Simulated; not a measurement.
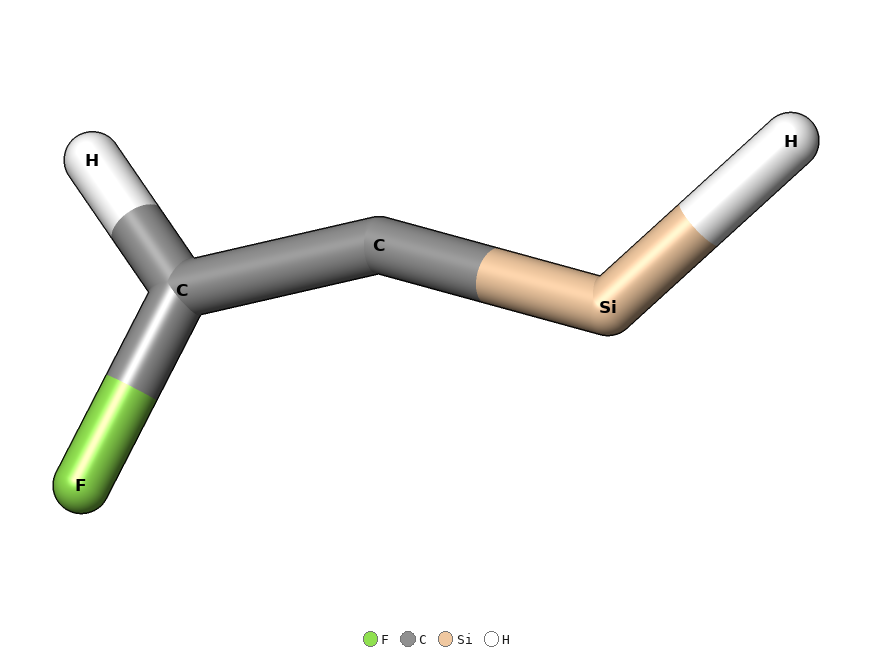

The species has charge +1 and is a spin singlet. The computed structure is the end point of a PBE0-D4/def2-TZVP optimisation. No frequency run is at hand to confirm it as a minimum. Level of theory: RKS PBE0-D4/def2-TZVPP.

> Estimate the HOMO energy (Kohn–Sham orbital).

−13.80 eV.

> What is the HOMO–LUMO gap?

4.31 eV.

The PBE0-D4/def2-TZVPP run behind this (6 atoms in its input) took 1.9 s on 2 threads of Arm Neoverse V1. The host was shared with other jobs. The program was a development build.
